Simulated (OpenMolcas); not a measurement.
# BHSClF (SMILES FB(S)Cl): HF/Ahlrichs_VDZ

Aim: the adiabatic singlet–triplet gap of BHSClF at HF/Ahlrichs_VDZ, from 2 runs. 

Program for the calculation: OpenMolcas 26.06.

1 further run of the same task is left out (set aside as unsound or not needed).

### Step 1. Starting point

The species is BHSClF (5 atoms), meant as a singlet with charge 0. As SMILES, `FB(S)Cl`. The coordinates come from a PBE0-D4/def2-TZVP relaxation. This is one conformer, not always the lowest. The run starts from this shape.

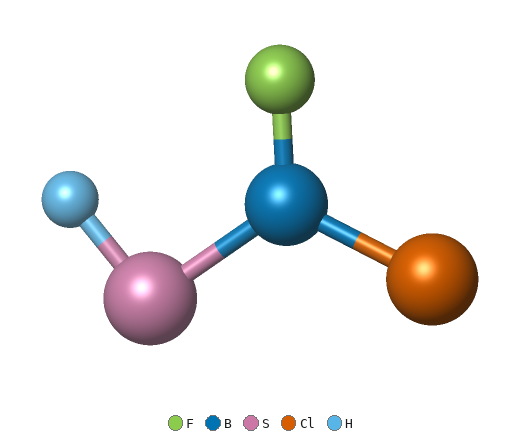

Viewed from a chosen angle; fluorine green, boron blue, sulfur pink, chlorine orange, hydrogen blue.

### Step 2. A structure relaxation at HF/Ahlrichs_VDZ

Input file job.inp:

```
&gateway
coord
5
angstrom
F       -0.530000      -1.166500       0.714900
B       -0.425100      -0.151000      -0.119600
S        1.059600       0.851000      -0.211000
Cl      -1.776300       0.224400      -1.165000
H        1.721700       0.168500       0.739200
basis=Ahlrichs_VDZ
group=NoSym
>>> EXPORT MOLCAS_MAXITER=60
>>> Do While
&seward
&scf
prorbitals=0
&slapaf
thrshld=0.0 1e-05
>>> EndDo
```

On the command line:

```console
$ export MOLCAS_MEM=300
$ pymolcas job.inp > job.log
```

The log of the run:

```text
--- Start Module: gateway ---
[...]
--- Stop Module: gateway /rc=_RC_ALL_IS_WELL_ ---
[...]
      Basis functions           46
[...]
       Convergence after  11 Iterations
[...]
::    Total SCF energy                               -981.3861494741
[...]
 *              Molecular gradients               *
 **************************************************
  Irreducible representation: a
 ------------------------------------------------------------------------------------------
                              X                       Y                       Z
 ------------------------------------------------------------------------------------------
  F1                1.29978934834418E-03    3.21111891795614E-02   -2.74678958490338E-02
  B2               -5.60531419637900E-03   -2.32908335931850E-02    1.74593811346737E-02
  S3               -1.10814708540374E-02   -3.12549066767964E-03   -3.14933652607774E-03
  CL4               2.37130286492722E-02   -4.01737347635756E-03    1.60935775191131E-02
  H5               -8.32603294719991E-03   -1.67749144236407E-03   -2.93572627868421E-03
 ------------------------------------------------------------------------------------------
[...]
--- Start Module: slapaf ---
[...]
 Geometry is converged in  15 iterations to a Minimum Structure
*****************************************************************************************************************
*****************************************************************************************************************
++ Geometry section
********************************************************************************
  Geometrical information of the final structure
********************************************************************************
  NOTE: on convergence the final predicted structure will be printed here.
  This is not identical to the structure printed in the head of the output.
 *********************************************************
[...]
--- Stop Module: slapaf /rc=_RC_INVOKED_OTHER_MODULE_ ---
--- Start Module: last_energy ---
[...]
       Convergence after   2 Iterations
[...]
::    Total SCF energy                               -981.3906789172
[...]
      Total spin, S                                     0.0000000000
[...]
      Total electronic charge=   48.000000
      Total            charge=   -0.000000
[...]
      Dipole Moment (debye):
      Origin of the operator (angstrom)=   -0.4413    0.1102   -0.3571
                   X=  1.5841E+00               Y= -5.5738E-02               Z=  8.8896E-01           Total=  1.8173E+00
      Quadrupole Moment (debye*angstrom):
[...]
--- Stop Module: last_energy /rc=_RC_ALL_IS_WELL_ ---
[...]
```

Wall time 24 s (1 thread of Intel Xeon 6975P-C (Granite Rapids), shared host); peak memory 0.25 GiB.

The path in brief:

```
step  energy from the first frame kept (eV)  largest force (eV/Å)
   0                                 0.0000                2.1739
   1                                -0.0783                1.1414
   2                                -0.1111                0.5367
   3                                -0.1188                0.3618
   4                                -0.1203                0.2817
   5                                -0.1153                0.3294
   6                                -0.1230                0.0875
   7                                -0.1231                0.0391
   8                                -0.1232                0.0351
   9                                -0.1232                0.0263
  10                                -0.1233                0.0105
  11                                -0.1233                0.0034
  12                                -0.1233                0.0064
  13                                -0.1233                0.0006
  14                                -0.1233                0.0004
```

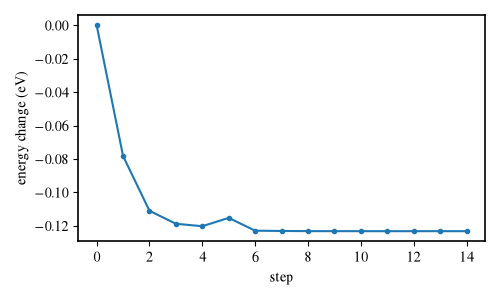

Energy along the run.

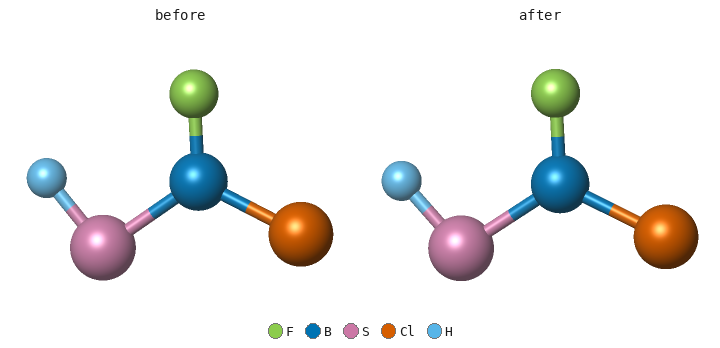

Before and after, at one scale.

After the run. Bond lengths: F1–B2 1.366 Å, B2–S3 1.822 Å, B2–Cl4 1.798 Å, S3–H5 1.352 Å. Angles: F1–B2–S3 120.3°, F1–B2–Cl4 118.0°, S3–B2–Cl4 121.6°, B2–S3–H5 99.2°.

### Step 3. The triplet, same level

Input file job.input:

```
* BClFHS Hartree-Fock
&GATEWAY
Coord
5
angstrom
F       -0.530000      -1.166500       0.714900
B       -0.425100      -0.151000      -0.119600
S        1.059600       0.851000      -0.211000
Cl      -1.776300       0.224400      -1.165000
H        1.721700       0.168500       0.739200
Basis = Ahlrichs_VDZ
Group = NoSym
>>> EXPORT MOLCAS_MAXITER=60
>>> Do While
&SEWARD
&SCF
UHF
Spin = 3
PrOrbitals = 0
&SLAPAF
>>> EndDo
```

On the command line:

```console
$ export MOLCAS_MEM=1860
$ pymolcas job.input > job.log
```

The log of the run:

```text
--- Start Module: gateway ---
[...]
--- Stop Module: gateway /rc=_RC_ALL_IS_WELL_ ---
[...]
      Basis functions           46
[...]
       Convergence after  18 Iterations
[...]
::    Total SCF energy                               -981.1674137467
[...]
 *              Molecular gradients               *
 **************************************************
  Irreducible representation: a
 ------------------------------------------------------------------------------------------
                              X                       Y                       Z
 ------------------------------------------------------------------------------------------
  F1               -9.90132290693713E-03    7.21872180232985E-02   -6.84865493574502E-02
  B2                5.22507707207311E-02   -9.95005634156776E-03    3.63470545409594E-02
  S3               -7.18074615511028E-02   -4.38670679225037E-02    4.32384167797562E-04
  CL4               4.07421972434321E-02   -1.77049166504886E-02    3.71289632308454E-02
  H5               -1.12841835061146E-02   -6.65177108734483E-04   -5.42185258212058E-03
 ------------------------------------------------------------------------------------------
[...]
--- Start Module: slapaf ---
[...]
 Geometry is converged in  28 iterations to a Minimum Structure
*****************************************************************************************************************
*****************************************************************************************************************
++ Geometry section
********************************************************************************
  Geometrical information of the final structure
********************************************************************************
  NOTE: on convergence the final predicted structure will be printed here.
  This is not identical to the structure printed in the head of the output.
 *********************************************************
[...]
--- Stop Module: slapaf /rc=_RC_INVOKED_OTHER_MODULE_ ---
--- Start Module: last_energy ---
[...]
       Convergence after   6 Iterations
[...]
::    Total SCF energy                               -981.2816787758
[...]
      Total spin, S                                     1.0023890075
[...]
      Total electronic charge=   48.000000
      Total            charge=   -0.000000
[...]
      Dipole Moment (debye):
      Origin of the operator (angstrom)=   -0.3750    0.1338   -0.2914
                   X=  1.1392E+00               Y= -1.6570E-02               Z=  7.8926E-01           Total=  1.3860E+00
      Quadrupole Moment (debye*angstrom):
[...]
--- Stop Module: last_energy /rc=_RC_ALL_IS_WELL_ ---
[...]
```

Wall time 58 s (1 thread of Intel Xeon 6975P-C (Granite Rapids), shared host); peak memory 0.39 GiB.

Step by step:

```
step  energy from the first frame kept (eV)  largest force (eV/Å)
   0                                 0.0000                5.1421
   2                                -0.9539                1.7434
   4                                -1.6181                3.8092
   6                                -2.4384                2.3481
   8                                -2.8876                0.7924
  10                                -2.9599                1.1701
  12                                -3.0780                0.5659
  14                                -3.1000                0.2734
  16                                -3.1059                0.0333
  18                                -3.1084                0.0602
  20                                -3.1092                0.0230
  22                                -3.1093                0.0082
  24                                -3.1093                0.0025
  26                                -3.1093                0.0028
  27                                -3.1093                0.0027
```

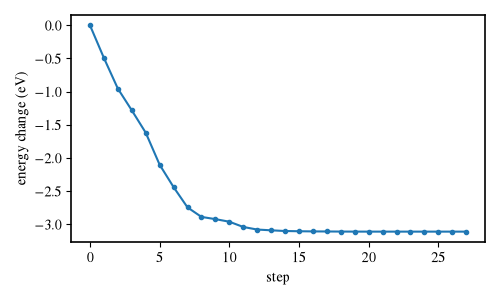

Energy along the run.

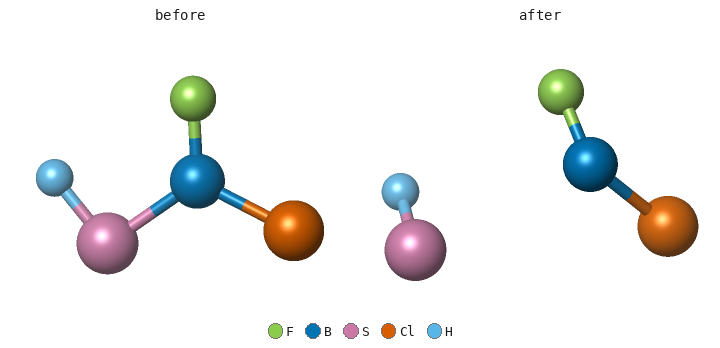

Before and after, at one scale.

After the run. Bond lengths: F1–B2 1.358 Å, B2–Cl4 1.812 Å, S3–H5 1.359 Å. Angles: F1–B2–Cl4 120.1°. A long bond or contact: B2–S3 3.251 Å.

### Step 4. Results

At HF/Ahlrichs_VDZ:

```
                                                              quantity          value
                                      singlet: total energy at the end  -981.39068 Eh
                                                singlet: dipole moment         1.82 D
                                                  singlet: HOMO energy      -11.64 eV
                                                  singlet: LUMO energy        2.63 eV
                                                singlet: HOMO–LUMO gap       14.27 eV
                                      triplet: total energy at the end  -981.28168 Eh
                                                triplet: dipole moment         1.39 D
                           triplet: HOMO energy (highest over α and β)      -10.68 eV
                            triplet: LUMO energy (lowest over α and β)       -0.17 eV
                                                         triplet: ⟨S²⟩          2.007
adiabatic energy of the triplet above the singlet (no zero-point term)       2.966 eV
```

**Reading.** The adiabatic energy of the triplet above the singlet (no zero-point term) is 2.97 eV (68 kcal/mol). The second species lost a bond as it relaxed, so this leads to another structure. The optimisation (singlet) took 14 steps and changed the energy by -0.123 eV. Mulliken charges (singlet) run from -0.36 on F1 to +0.58 on B2. The optimisation (triplet) took 27 steps and changed the energy by -3.109 eV. Bonds broke or formed on the way.
